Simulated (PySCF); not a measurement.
**C4H4Cl (charge +1): excited-state calculation**

C4H4Cl, charge +1, computed with TDDFT PBE0/aug-pcSseg-1, vertical, gas phase, core orbitals frozen in the response (PySCF 2.14.0).

The geometry comes from this level: GFN2-xTB. It belongs to a series of runs on one base structure; here: PBE0/aug-pcSseg-1; 6 states; conv 1e-08.

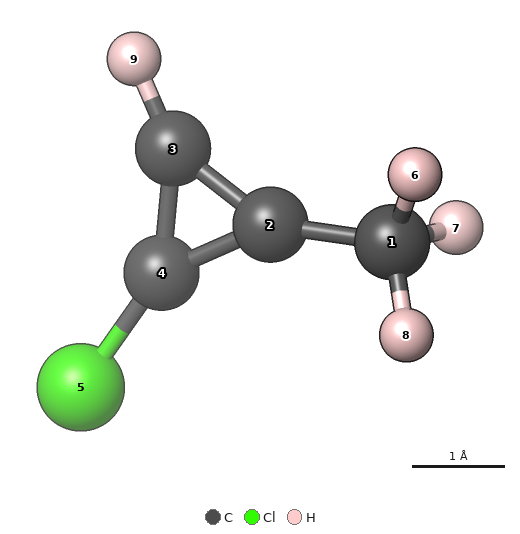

Figure 1. The input geometry (ball-and-stick view, seen at a tilt; atoms are numbered from 1 in the order of the input). Bond lengths as drawn: C–C 1.38 to 1.43 Å, C–Cl 1.62 Å and C–H 1.07 to 1.10 Å.

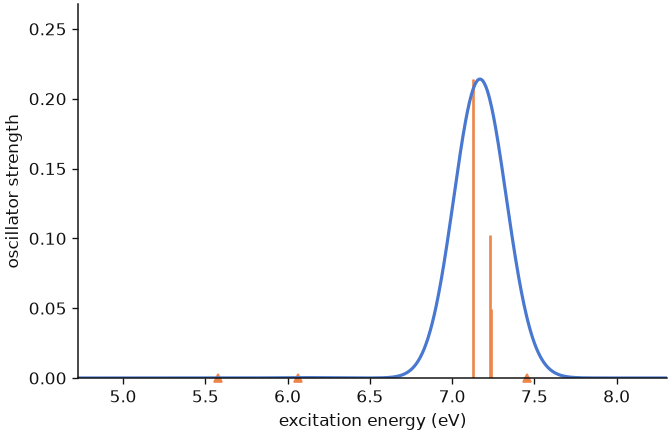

Figure 2. Computed excitations as sticks (degenerate states added up, dark ones marked on the axis), with a Gaussian envelope of 0.35 eV full width at half maximum, scaled to the tallest. Of the 6 states the lowest lies at 5.58 eV (f = 0.000); the strongest line is at 7.13 eV, or 174 nm (f = 0.214).

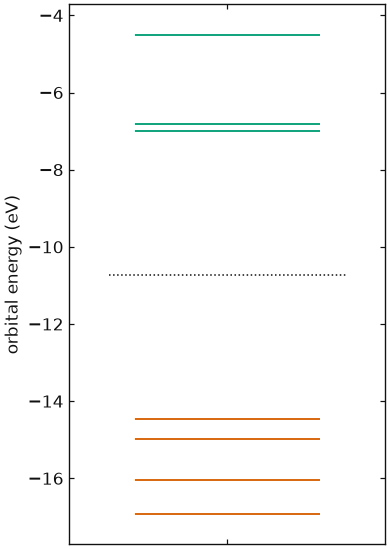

Figure 3. Orbital energies near the frontier; the dotted line parts filled from empty levels, and levels within 0.02 eV of each other stand side by side. Highest filled −14.45 eV, lowest empty −7.00 eV, 7.45 eV apart.

The input and output of the run follow.

**Input file**
```
{"job": {"kind": "uv", "xc": "PBE0", "basis": "aug-pcSseg-1", "nstates": 6, "ntriplets": 5, "tda": false, "scf": {"conv": 1e-08}}, "charge": 1, "multiplicity": 1}
C     -1.341344    -0.079954    -0.205948
C      0.071156    -0.050982     0.023051
C      1.267399    -0.709275     0.243474
C      1.271090     0.676792     0.186556
Cl     2.074118     2.082290     0.266342
H     -1.802151    -0.945522     0.271707
H     -1.511797    -0.191811    -1.283260
H     -1.821464     0.848439     0.101576
H      1.806554    -1.623983     0.371323
```

The first line tells a small driver script what to run in PySCF; the rest is the geometry in Å.

Launched with:
```bash
OMP_NUM_THREADS=1 python <driver script> task.json out
```

**Log**
```
final grid: 78072 points
cycle   1  E = -614.2635850265  dE =  1.214e+00  |g| = 3.282e-01  |ddm| = 5.262e+00
cycle   2  E = -614.2433706617  dE =  2.021e-02  |g| = 4.521e-01  |ddm| = 2.003e+00
cycle   3  E = -614.2947236101  dE = -5.135e-02  |g| = 5.803e-02  |ddm| = 1.074e+00
cycle   4  E = -614.2953016978  dE = -5.781e-04  |g| = 2.282e-02  |ddm| = 1.231e-01
cycle   5  E = -614.2954072003  dE = -1.055e-04  |g| = 7.750e-03  |ddm| = 4.766e-02
cycle   6  E = -614.2954203336  dE = -1.313e-05  |g| = 2.006e-03  |ddm| = 1.646e-02
cycle   7  E = -614.2954214245  dE = -1.091e-06  |g| = 4.614e-04  |ddm| = 5.108e-03
cycle   8  E = -614.2954214807  dE = -5.625e-08  |g| = 7.335e-05  |ddm| = 1.080e-03
cycle   9  E = -614.2954214817  dE = -9.794e-10  |g| = 3.813e-05  |ddm| = 1.690e-04
converged SCF energy = -614.2954214817

Static polarisability (au): isotropic 52.194, principal 34.532 50.467 71.583

Singlet excitations
state   eV       nm        f      main configurations
  1   5.5788    222.2   0.00001   H->L 0.83, H->L+1 0.16
  2   6.0653    204.4   0.00046   H->L+1 0.81, H->L 0.16
  3   7.1256    174.0   0.21407   H-1->L 0.89
  4   7.2311    171.5   0.10268   H-1->L+1 0.60, H-2->L 0.18, H-2->L+1 0.14
  5   7.2385    171.3   0.04964   H-2->L 0.32, H-1->L+1 0.31, H-2->L+1 0.29
  6   7.4579    166.2   0.00075   H-2->L+1 0.53, H-2->L 0.44

Triplet excitations (Tamm-Dancoff, eV): 5.2624 5.4925 5.7225 5.8486 6.7852
```

**Results in brief**

```tsv
quantity	value
outcome	converged
total energy	−614.295421 hartree
HOMO	−14.45 eV
LUMO	−7.00 eV
mean polarisability	52.19 a.u.
lowest singlet excitation	5.58 eV
hardware	1 CPU thread, shared host
wall time	9.2 s
peak memory	0.68 GiB
```

Settings chosen away from the usual ones: PBE0/aug-pcSseg-1; 6 states; conv 1e-08.

Hardware: one thread of Intel Xeon 6975P-C. The machine was shared with other jobs.
